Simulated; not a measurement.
## Geometry relaxation of C2H4AlB (part 1 of 2)

C2H4AlB, SMILES [BH]1C=[CH][AlH]1, computed with RKS B3LYP-D4/def2-SVP.

It belongs to a series of runs on one base structure; here: start relaxed. Figures and captions count atoms from 1; the log counts them from 0 in places.

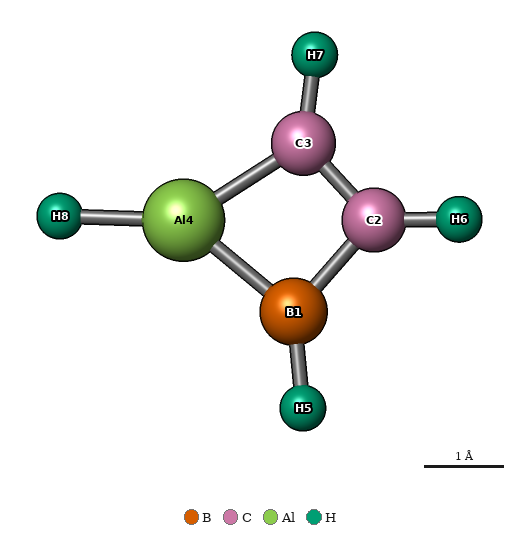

*The structure as given in the input (ball-and-stick view, seen at a tilt; atoms are numbered from 1 in the order of the input). Sticks mark near contacts.*

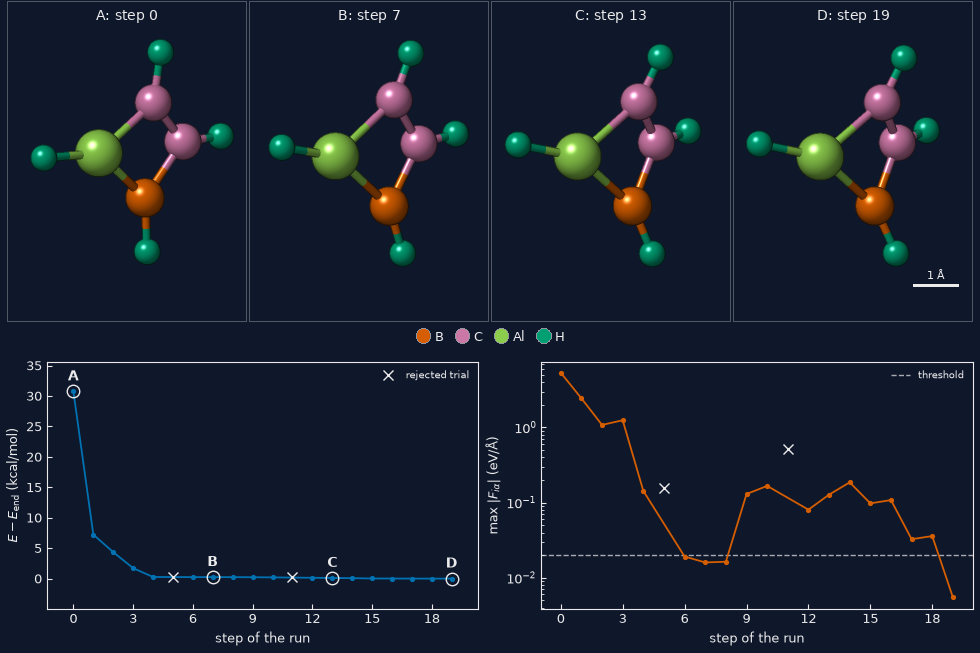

*Frames of the relaxation (ball-and-stick view, seen at a tilt) above the curves, on which the letters mark them (the first geometry is step 0 here and step 1 in the log).*

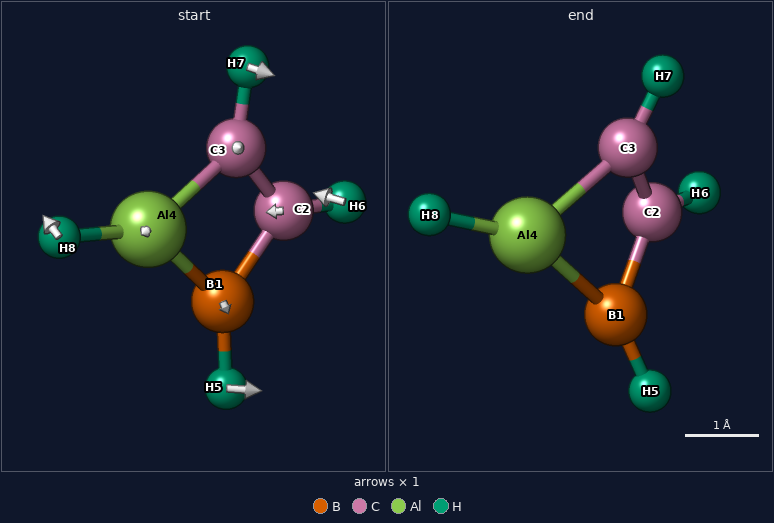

*Before (left) and after (right) the relaxation, at one scale (ball-and-stick view, seen at a tilt). The white arrows give the displacements, at true length.*

H5 moves most after the best rigid fit: 0.51 Å. Largest moves by element: H 0.51 Å, C 0.26 Å, B 0.20 Å, Al 0.16 Å. Among the contacts that change: B1–Al4 1.858 → 2.091 Å, C3–Al4 1.827 → 1.963 Å, C3–H7 1.142 → 1.099 Å, B1–H5 1.246 → 1.204 Å. Among the angles that change: Al4–C3–H7 129.2° → 146.4°, Al4–B1–H5 135.5° → 149.9°, C3–Al4–H8 145.4° → 131.8°. After 19 geometry steps the energy has fallen by 30.7 kcal/mol. The largest force component goes from 5.3 to 0.0055 eV/Å. The line search rejected the trial steps at points 5, 11 (counted from 0) and went back. (Atoms are counted from 1 in the order of the input.)

These pictures come from the run below.

Input:
```yaml
crystal:
  periodic: [false, false, false]
  atoms:
    - { symbol: B, position_ang: [-0.9007, 0.5888, -0.296] }
    - { symbol: C, position_ang: [0.5601, 0.9826, 0.0837] }
    - { symbol: C, position_ang: [0.9893, -0.2841, 0.2861] }
    - { symbol: Al, position_ang: [-0.5344, -1.2207, -0.0868] }
    - { symbol: H, position_ang: [-1.8943, 1.2622, -0.6311] }
    - { symbol: H, position_ang: [1.0587, 1.9636, 0.1523] }
    - { symbol: H, position_ang: [2.0178, -0.6715, 0.5982] }
    - { symbol: H, position_ang: [-1.2043, -2.678, -0.1622] }
basis:
  gaussian: { orbitals: def2-SVP }
hamiltonian:
  xc: b3lyp
  dispersion: d4
relax:
  f_tol: 0.02
  max_steps: 40
scf:
  lower_state_search: "off"
```

Command:
```bash
dft run input.yaml --threads 1 --pin off --max-ram 2048MiB --backend cpu --events-out ev --progress --plain --runs-dir out
```

What the program printed:
```
The last accepted step is kept in [file] (removed where the run ends without a failure and the disk answers)
Engine: dft, aarch64-unknown-linux-gnu
Functional definition: B3LYP
  parameter a0 = 0.2
  parameter ax = 0.72
  parameter ac = 0.81
  exchange = (1 - a0 - ax)*slater_x + ax*b88_x + a0*exact_x
  correlation = (1 - ac)*vwn_rpa_c + ac*lyp_c
these checks for a lower state are left out or cut short: stability, starts, cluster_reference, orbital_swaps, neighbouring_geometries, increment
887 factors; integrals over basis functions are off by at most 3.1e-4 eV
mean field evaluation 1: about -9398.6349 eV, gradient 4.7e1 eV
mean field evaluation 2: about -9389.2884 eV, gradient 7.2e1 eV
mean field evaluation 4: about -9405.2066 eV, gradient 3.6e0 eV
mean field evaluation 8: about -9405.2665 eV, gradient 1.0e-1 eV
mean field evaluation 16: about -9405.2665 eV, gradient 4.1e-6 eV
mean field -9405.26651444 eV, -345.6371692869 hartree, gradient 4.1e-6 eV, S^2 0.000000; 0 other end points of the search recorded, 0 dependent functions left out
the calculation of the forces begins
reference -9405.26675802 eV, -345.6371782384 hartree; 17, 17 occupied and 63, 63 virtual orbitals, 887 factors
relax step   1: F+E_penalty+E_count = -9405.52072302 eV  Δ(F+E_penalty+E_count) = +0.000e0 eV  max|allowed force component| = 5.341e0 eV/Å  Δτ_max = 0.0000 Å  (14 SCF iters, accepted)
these checks for a lower state are left out or cut short: stability, starts, cluster_reference, orbital_swaps, neighbouring_geometries, increment
887 factors; integrals over basis functions are off by at most 3.6e-4 eV
mean field -9406.28871754 eV, -345.6747345582 hartree, gradient 1.2e-6 eV, S^2 0.000000; 0 other end points of the search recorded, 0 dependent functions left out
[... from here on the field's lines of each further geometry are left out, up to the last ...]
relax step   2: F+E_penalty+E_count = -9406.53970191 eV  Δ(F+E_penalty+E_count) = -1.019e0 eV  max|allowed force component| = 2.438e0 eV/Å  Δτ_max = 0.1954 Å  (20 SCF iters, accepted)
relax step   3: F+E_penalty+E_count = -9406.66504702 eV  Δ(F+E_penalty+E_count) = -1.253e-1 eV  max|allowed force component| = 1.080e0 eV/Å  Δτ_max = 0.2000 Å  (19 SCF iters, accepted)
relax step   4: F+E_penalty+E_count = -9406.77905272 eV  Δ(F+E_penalty+E_count) = -1.140e-1 eV  max|allowed force component| = 1.247e0 eV/Å  Δτ_max = 0.1939 Å  (21 SCF iters, accepted)
relax step   5: F+E_penalty+E_count = -9406.84199515 eV  Δ(F+E_penalty+E_count) = -6.294e-2 eV  max|allowed force component| = 1.430e-1 eV/Å  Δτ_max = 0.0378 Å  (22 SCF iters, accepted)
relax step   6: F+E_penalty+E_count = -9406.84139867 eV  Δ(F+E_penalty+E_count) = +5.965e-4 eV  max|allowed force component| = 1.586e-1 eV/Å  Δτ_max = 0.0275 Å  (21 SCF iters, rejected (line search))
relax step   7: F+E_penalty+E_count = -9406.84289411 eV  Δ(F+E_penalty+E_count) = -8.990e-4 eV  max|allowed force component| = 1.919e-2 eV/Å  Δτ_max = 0.0133 Å  (15 SCF iters, accepted)
relax step   8: F+E_penalty+E_count = -9406.84299931 eV  Δ(F+E_penalty+E_count) = -1.052e-4 eV  max|allowed force component| = 1.601e-2 eV/Å  Δτ_max = 0.0086 Å  (14 SCF iters, accepted)
relax step   9: F+E_penalty+E_count = -9406.84309861 eV  Δ(F+E_penalty+E_count) = -9.931e-5 eV  max|allowed force component| = 1.636e-2 eV/Å  Δτ_max = 0.0091 Å  (15 SCF iters, accepted)
relax step  10: F+E_penalty+E_count = -9406.84372969 eV  Δ(F+E_penalty+E_count) = -6.311e-4 eV  max|allowed force component| = 1.301e-1 eV/Å  Δτ_max = 0.0908 Å  (20 SCF iters, accepted)
relax step  11: F+E_penalty+E_count = -9406.84472249 eV  Δ(F+E_penalty+E_count) = -9.928e-4 eV  max|allowed force component| = 1.668e-1 eV/Å  Δτ_max = 0.0329 Å  (21 SCF iters, accepted)
relax step  12: F+E_penalty+E_count = -9406.84324978 eV  Δ(F+E_penalty+E_count) = +1.473e-3 eV  max|allowed force component| = 5.205e-1 eV/Å  Δτ_max = 0.1772 Å  (19 SCF iters, rejected (line search))
relax step  13: F+E_penalty+E_count = -9406.84767711 eV  Δ(F+E_penalty+E_count) = -2.955e-3 eV  max|allowed force component| = 8.060e-2 eV/Å  Δτ_max = 0.0885 Å  (20 SCF iters, accepted)
relax step  14: F+E_penalty+E_count = -9406.84938950 eV  Δ(F+E_penalty+E_count) = -1.712e-3 eV  max|allowed force component| = 1.277e-1 eV/Å  Δτ_max = 0.0971 Å  (18 SCF iters, accepted)
relax step  15: F+E_penalty+E_count = -9406.85041276 eV  Δ(F+E_penalty+E_count) = -1.023e-3 eV  max|allowed force component| = 1.861e-1 eV/Å  Δτ_max = 0.0689 Å  (20 SCF iters, accepted)
relax step  16: F+E_penalty+E_count = -9406.85267166 eV  Δ(F+E_penalty+E_count) = -2.259e-3 eV  max|allowed force component| = 9.778e-2 eV/Å  Δτ_max = 0.0137 Å  (21 SCF iters, accepted)
relax step  17: F+E_penalty+E_count = -9406.85292517 eV  Δ(F+E_penalty+E_count) = -2.535e-4 eV  max|allowed force component| = 1.081e-1 eV/Å  Δτ_max = 0.0112 Å  (14 SCF iters, accepted)
relax step  18: F+E_penalty+E_count = -9406.85349046 eV  Δ(F+E_penalty+E_count) = -5.653e-4 eV  max|allowed force component| = 3.264e-2 eV/Å  Δτ_max = 0.0078 Å  (15 SCF iters, accepted)
the calculation of the forces begins
reference -9406.60420221 eV, -345.6863284057 hartree; 17, 17 occupied and 63, 63 virtual orbitals, 887 factors
relax step  19: F+E_penalty+E_count = -9406.85355196 eV  Δ(F+E_penalty+E_count) = -6.150e-5 eV  max|allowed force component| = 3.590e-2 eV/Å  Δτ_max = 0.0164 Å  (21 SCF iters, accepted)
these checks for a lower state are left out or cut short: stability, starts, cluster_reference, orbital_swaps, neighbouring_geometries, increment
887 factors; integrals over basis functions are off by at most 4.3e-4 eV
mean field -9406.60424739 eV, -345.6863300662 hartree, gradient 8.4e-7 eV, S^2 0.000000; 0 other end points of the search recorded, 0 dependent functions left out
the calculation of the forces begins
reference -9406.60448743 eV, -345.6863388874 hartree; 17, 17 occupied and 63, 63 virtual orbitals, 887 factors
relax step  20: F+E_penalty+E_count = -9406.85370924 eV  Δ(F+E_penalty+E_count) = -1.573e-4 eV  max|allowed force component| = 5.497e-3 eV/Å  Δτ_max = 0.0050 Å  (15 SCF iters, accepted)
Total energy: -9406.85394928 eV, -345.6955064413 hartree
Atom 0 at    -1.008961     0.713618    -0.402295 Å, force    -0.003187     0.005233    -0.005270 eV/Å
Atom 1 at     0.395572     0.842323     0.240710 Å, force    -0.002252     0.001750     0.005249 eV/Å
Atom 2 at     1.048432    -0.370118     0.124328 Å, force     0.002993    -0.000263    -0.002981 eV/Å
Atom 3 at    -0.642303    -1.329400    -0.150951 Å, force     0.004570     0.004786     0.000750 eV/Å
Atom 4 at    -1.655446     1.604031    -0.891200 Å, force    -0.000865    -0.000679     0.000640 eV/Å
Atom 5 at     0.893787     1.757691     0.602522 Å, force     0.000268    -0.005497    -0.001094 eV/Å
Atom 6 at     2.137324    -0.451608     0.250587 Å, force    -0.000696    -0.001127     0.000685 eV/Å
Atom 7 at    -1.076206    -2.823638     0.170499 Å, force    -0.000830    -0.004202     0.002021 eV/Å
Dipole moment:     0.179623    -0.015521     0.044366 e Å
Checks for a lower state left out: stability, starts, cluster_reference, orbital_swaps, neighbouring_geometries, increment
```

Trajectory as extended XYZ (Å, eV, eV/Å), 20 frames, from step=1 to step=20:
```
8
Properties=species:S:1:pos:R:3:forces:R:3 step=1 energy=-9405.52072
B    -0.9007    0.5888   -0.2960   -2.9846   5.0665  -1.2281
C     0.5601    0.9826    0.0837   -1.5840   0.3099  -0.4714
C     0.9893   -0.2841    0.2861    5.3406  -1.6722   1.6000
Al   -0.5344   -1.2207   -0.0868   -1.8028  -4.8022  -0.1446
H    -1.8943    1.2622   -0.6311    0.8365   0.2576   0.2528
H     1.0587    1.9636    0.1523    0.2441  -0.3302   0.1109
H     2.0178   -0.6715    0.5982   -0.4824   1.1778  -0.2170
H    -1.2043   -2.6780   -0.1622    0.4327  -0.0073   0.0973
8
Properties=species:S:1:pos:R:3:forces:R:3 step=2 energy=-9406.53970
B    -0.9813    0.6534   -0.3360   -1.1418   2.2642  -0.4244
C     0.5127    0.9181    0.0729   -0.8397  -0.3045  -0.2294
C     1.0239   -0.3403    0.2955    2.4383  -0.3655   0.7152
Al   -0.5850   -1.2660   -0.0849   -0.8789  -1.9709  -0.1391
H    -1.8688    1.4559   -0.6356    0.6082  -0.1111   0.1541
H     1.0359    1.8830    0.1603    0.2054  -0.1302   0.0625
H     2.0778   -0.5930    0.6061   -0.5937   0.6408  -0.2088
H    -1.1231   -2.7681   -0.1341    0.2021  -0.0229   0.0698
8
Properties=species:S:1:pos:R:3:forces:R:3 step=3 energy=-9406.66505
B    -1.0533    0.7215   -0.2351   -0.5755   0.2527  -0.6609
C     0.4184    0.8702    0.1785    1.0800   0.7292  -0.7383
C     0.9988   -0.3618    0.3865    0.5854  -0.3612  -0.0285
Al   -0.6268   -1.3110   -0.1257   -0.4833  -0.4436   0.6082
H    -1.7454    1.6045   -0.6875   -0.0395  -0.0369   0.2537
H     1.0325    1.8053    0.0235   -0.3887  -0.4902   0.6825
H     2.0827   -0.5253    0.5495   -0.2464   0.3090   0.0420
H    -1.0148   -2.8604   -0.1455    0.0679   0.0410  -0.1587
```

Run time: the B3LYP-D4/def2-SVP relaxation behind this (8 atoms in its input) took 44 s on one thread of Arm Neoverse V1. The host was shared, so the time is rough. The program was a development build.
